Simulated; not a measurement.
**C₁₆H₂₁B (SMILES C=C(C)[C@]12C[C@](B3/C=C\C=C/[C@H](C)/C=C\3)(C1)C2): density, localisation and related maps**

Input file:

```
crystal:
  periodic: [false, false, false]
  atoms:
    - symbol: C
      position_ang: [-4.746652, 1.064548, 1.200862]
    - symbol: C
      position_ang: [-4.227475, 0.387350, 0.155564]
    - symbol: C
      position_ang: [-5.068074, -0.176932, -0.959401]
    - symbol: C
      position_ang: [-2.757050, 0.153133, 0.042932]
    - symbol: C
      position_ang: [-1.642280, 0.616138, 1.017355]
    - symbol: C
      position_ang: [-0.875331, -0.161152, -0.128356]
    - symbol: C
      position_ang: [1.247591, -1.478085, 0.760826]
    - symbol: C
      position_ang: [2.422020, -2.202481, 0.714288]
    - symbol: C
      position_ang: [3.663436, -1.951194, 0.013291]
    - symbol: C
      position_ang: [4.254538, -0.745256, -0.229399]
    - symbol: C
      position_ang: [3.693943, 0.582862, 0.194974]
    - symbol: C
      position_ang: [4.776235, 1.620660, 0.500620]
    - symbol: C
      position_ang: [2.797328, 0.980090, -0.956276]
    - symbol: C
      position_ang: [1.504697, 0.575951, -1.097196]
    - symbol: C
      position_ang: [-2.022336, -1.225346, -0.009612]
    - symbol: C
      position_ang: [-1.816000, 0.598067, -1.122522]
    - symbol: B
      position_ang: [0.694611, -0.344383, -0.147554]
    - symbol: H
      position_ang: [-4.100090, 1.463752, 1.998307]
    - symbol: H
      position_ang: [-5.830405, 1.241960, 1.291807]
    - symbol: H
      position_ang: [-4.762236, 0.247676, -1.939839]
    - symbol: H
      position_ang: [-4.930154, -1.276643, -1.042079]
    - symbol: H
      position_ang: [-6.145881, 0.028445, -0.811940]
    - symbol: H
      position_ang: [-1.449285, 1.707601, 1.075907]
    - symbol: H
      position_ang: [-1.629485, 0.144927, 2.022386]
    - symbol: H
      position_ang: [0.490707, -1.941041, 1.423776]
    - symbol: H
      position_ang: [2.426488, -3.166457, 1.261215]
    - symbol: H
      position_ang: [4.237965, -2.851428, -0.268099]
    - symbol: H
      position_ang: [5.218752, -0.731740, -0.768855]
    - symbol: H
      position_ang: [3.053116, 0.416512, 1.088023]
    - symbol: H
      position_ang: [5.423255, 1.794866, -0.385080]
    - symbol: H
      position_ang: [5.426168, 1.286169, 1.333602]
    - symbol: H
      position_ang: [4.325124, 2.592431, 0.784452]
    - symbol: H
      position_ang: [3.268677, 1.626246, -1.722982]
    - symbol: H
      position_ang: [0.966950, 1.000630, -1.966235]
    - symbol: H
      position_ang: [-2.057310, -1.829982, 0.920910]
    - symbol: H
      position_ang: [-2.195403, -1.854703, -0.907799]
    - symbol: H
      position_ang: [-1.656702, 1.691658, -1.228731]
    - symbol: H
      position_ang: [-1.979502, 0.115121, -2.109146]
basis:
  gaussian:
    orbitals: def2-SVP
total_charge: 0
hamiltonian:
  xc: pbe0
output:
  forces: true
  orbitals: {seedname: orbitals}
```

Launched as:

```sh
dft run input.yaml --threads 8 --pin off --max-ram 20880MiB --events-out events.jsonl --progress --plain --runs-dir runs
```

Geometry: PBE-D3(BJ)/def2-SVP.

These are results of isolated molecule in a Gaussian basis; Kohn-Sham density functional theory, functional PBE0, not measurements.

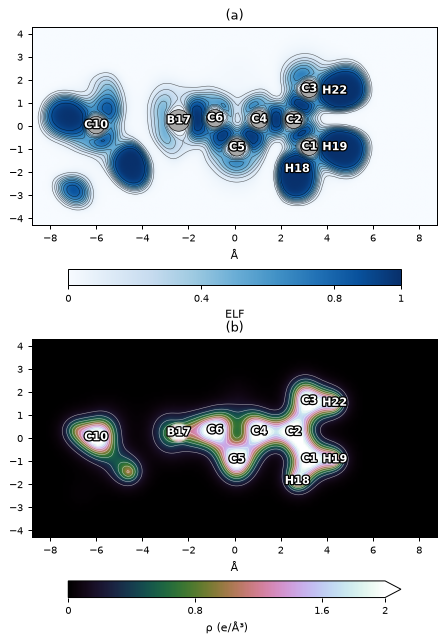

Figure 1. (a) ELF; (b) total electron density on the plane of atoms C2, C1 and H18. Grey discs cover the atomic cores in the ELF map.

Q: Describe what can be read from this map.

A: The plane passes through C, B and H nuclei.
C–C (1.35 Å): the density is about 2.2 e/Å³ at the midpoint; the ELF peaks at about 0.95 between the atoms (localised, covalent bonding).
C–B (1.58 Å): ρ is about 1.4 e/Å³ halfway; the ELF peaks at about 1 between the atoms (localised, covalent bonding).
C–H (1.10 Å): ρ at the midpoint is about 1.9 e/Å³; the ELF climbs to about 1 towards the hydrogen, as it does in any bond to H; an ordinary covalent bond to hydrogen.
C–C (1.49 Å): ρ at the midpoint is about 1.8 e/Å³; the ELF peaks at about 0.95 between the atoms, as expected for a covalent bond.
C–C (1.55 Å): the density is about 1.6 e/Å³ at the midpoint; the ELF peaks at about 0.95 between the atoms; a covalent bond.

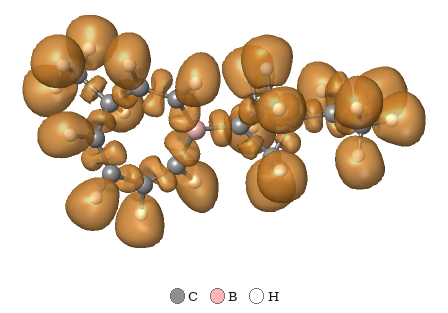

Figure 2. Isosurface of the electron localisation function at 0.75 (orange), seen across its widest extent. Core shells and regions of very low density are left out.

Q: Describe the localisation domains.

A: At this value the surface marks out three regions between bonded B–C atoms (shared pairs), 16 regions between bonded C–C atoms (shared pairs) and 21 regions around hydrogen nuclei.


 C–B (1.55 Å): the ELF peaks at about 0.95 between the atoms (a covalent bond).

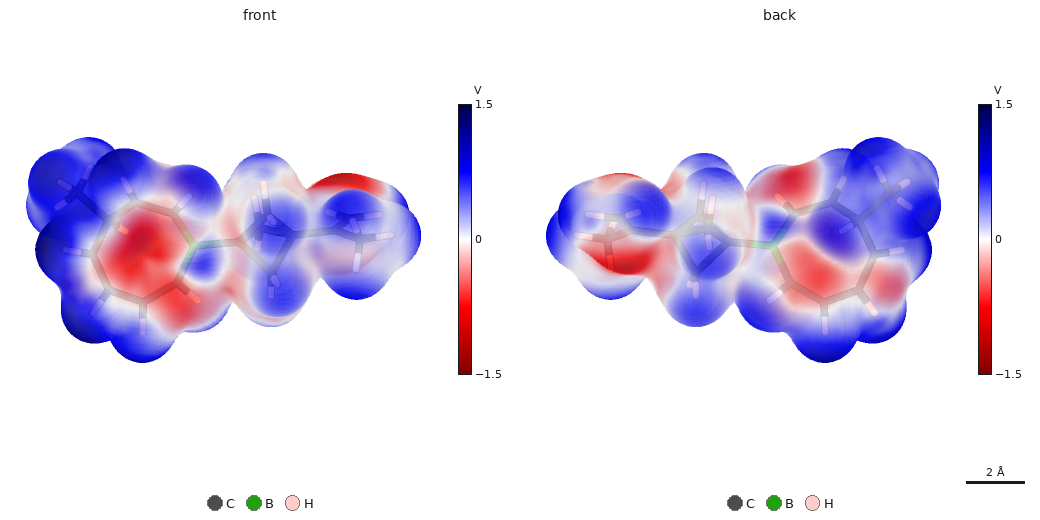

Figure 3. The molecular electrostatic potential painted on the density surface at 0.004 e/bohr³, seen from the front and from behind; red is negative and blue positive.

Q: Describe the electrostatic potential map.

A: The most negative region (about −1.0 V) lies over the π face of C1 and C2, the most positive (about +1.2 V) over H27 and H28.

Q: What dipole moment does the calculation give?

A: Its dipole moment is 2.06 D.

Cost: the run behind this (38 atoms in its input) needed 6 s (wall time) on 8 threads of Intel Xeon 6975P-C (Granite Rapids). The host was shared, and the program was a development build.
